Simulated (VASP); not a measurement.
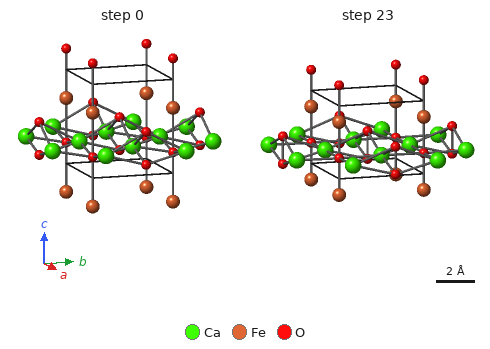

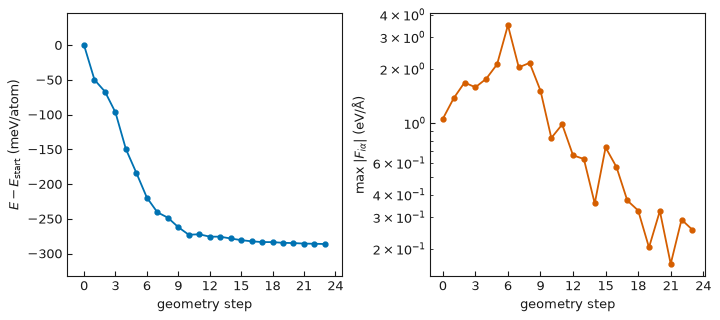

First and last geometry of a relaxation of solid Ca2FeO3 (a generated structure, set up in P4mm), with the history of the run. The picture is a ball-and-stick view of the cell of the calculation, seen slightly off an axis.

The run lets cell and atoms move.

The calculation used Kohn-Sham DFT of a periodic cell, PBE, VASP PAW PBE potentials, recommended in VASP.

Input
```
PREC = Normal ; ENCUT = 520
EDIFF = 1E-4 ; ISMEAR = 0
SIGMA = 0.15 ; LREAL = F
LASPH = T ; NELM = 60
ALGO = Fast ; ISIF = 3
LWAVE = F ; LCHARG = F
ISPIN = 2 ; MAGMOM = 0 0 3 0 0 0
LORBIT = 11 ; LMAXMIX = 4
GGA = PE ; IBRION = 2
NSW = 24 ; EDIFFG = -0.08
```

Launched with:
```bash
cat potpaw_PBE.64/Ca_sv/POTCAR potpaw_PBE.64/Fe/POTCAR potpaw_PBE.64/O/POTCAR > POTCAR
mpirun -np 1 vasp_std > vasp.out
```

Question: Read the history and describe the run.

Answer: The relaxation stopped without meeting its thresholds, so the last structure isn't shown to be converged. Over 23 geometry steps the energy falls by 286 meV per atom. The largest force component goes from 1.1 to 0.26 eV/Å. Pressure: 2.81 GPa at the start and 0.10 GPa at the end. The Fe atom moves most relative to the cell: 0.33 Å along +c. Largest moves by element: Fe 0.33 Å, O 0.24 Å, Ca 0.10 Å. The volume changes by −13.5 %, with a = b 4.515 → 4.760 Å (+5.4 %), c 5.095 → 3.963 Å (−22.2 %). Near-neighbour distances that change, for instance: Fe–O 2.685 → 1.996 Å, Fe–O 2.410 → 1.967 Å, O–O 1.786 → 1.504 Å, Ca–Ca 3.193 → 3.366 Å. Bond angles that change, for instance: Ca–O–Ca 157.1° → 178.8°, O–Ca–O 157.1° → 178.8°, O–Ca–O 125.0° → 139.3°. The space group stays P4mm (No. 99). The volume changes by over a tenth within one run on a fixed set of plane waves, so the end point should be relaxed again from the new cell.

```csv
step,"E − E(0), meV/atom","largest force component, eV/Å","pressure, GPa","volume, Å³/atom"
0,0.00,1.0561,2.81,17.309
1,-49.91,1.3740,-3.53,18.067
2,-66.90,1.6807,-6.44,18.704
3,-96.78,1.5816,-6.64,18.588
4,-149.72,1.7635,-6.40,18.193
5,-183.95,2.1219,-4.90,17.467
6,-219.42,3.4964,3.12,15.383
7,-240.58,2.0408,3.40,15.026
8,-248.33,2.1609,4.05,14.667
9,-262.00,1.5159,2.40,14.831
10,-272.92,0.8275,0.31,15.071
11,-272.27,0.9834,-2.85,15.559
12,-275.68,0.6627,-1.29,15.315
13,-275.73,0.6321,-1.24,15.290
14,-278.33,0.3579,-1.00,15.252
15,-280.68,0.7327,-0.13,15.159
16,-282.41,0.5708,-0.22,15.111
17,-283.46,0.3719,0.07,15.012
18,-283.55,0.3271,-0.38,15.034
19,-284.55,0.2040,0.08,14.987
20,-284.92,0.3251,0.14,14.946
21,-285.67,0.1653,-0.14,14.939
22,-285.92,0.2911,0.53,14.931
23,-286.29,0.2556,0.10,14.966
```

Limits of the set-up: only the magnetic order of this start and cell was tried (total moment 2.6 μB per cell).

Run time: the PBE cell relaxation behind this (6 atoms in its input) lasted 7.6 min of wall time on one MPI rank of Intel Xeon Platinum 8488C (Sapphire Rapids). The host was shared with other jobs, which can slow a run.
